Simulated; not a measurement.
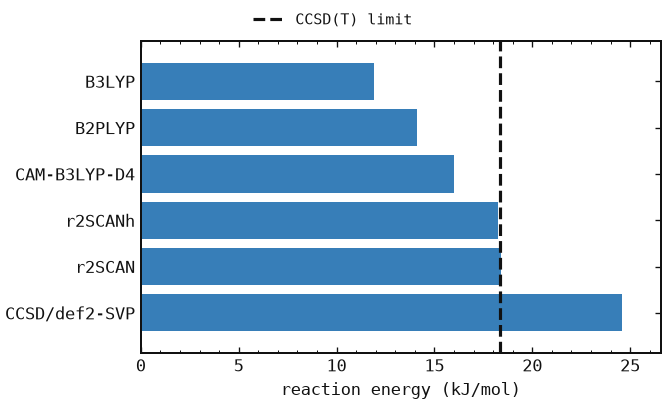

Electronic reaction energy of SiPH₄Cl (P[SiH2]Cl) + H₂S (S) → PH₃S (PS) + SiH₃Cl ([SiH3]Cl) (SMILES in brackets) at several levels (functionals in def2-TZVPP unless a basis is named), isolated molecules at PBE0-D4 triple-zeta geometries, minima by their frequencies, no zero-point or thermal terms. The line is frozen-core CCSD(T) at the basis limit (MP2 extrapolated from triple and quadruple zeta, plus CCSD(T) less MP2 in a smaller set). B2PLYP holds a correlation term that converges slowly with the basis, so part of the distance to the limit is basis error. No dispersion term is added to B3LYP, B2PLYP, r2SCANh and r2SCAN. The distance of CCSD/def2-SVP to the limit includes basis error.

Question: What do zero-point energy and temperature add?

Answer: Zero-point change 4.3 kJ/mol; at 298.15 K and 1 bar the CCSD(T) limit plus thermal terms gives an enthalpy of reaction of 20.2 and a free energy of 20.8 kJ/mol (harmonic PBE0-D4 modes, ideal gas).

Question: What range do the values span, the line included?

Answer: From 11.9 kJ/mol (B3LYP) to 24.6 kJ/mol (CCSD/def2-SVP).
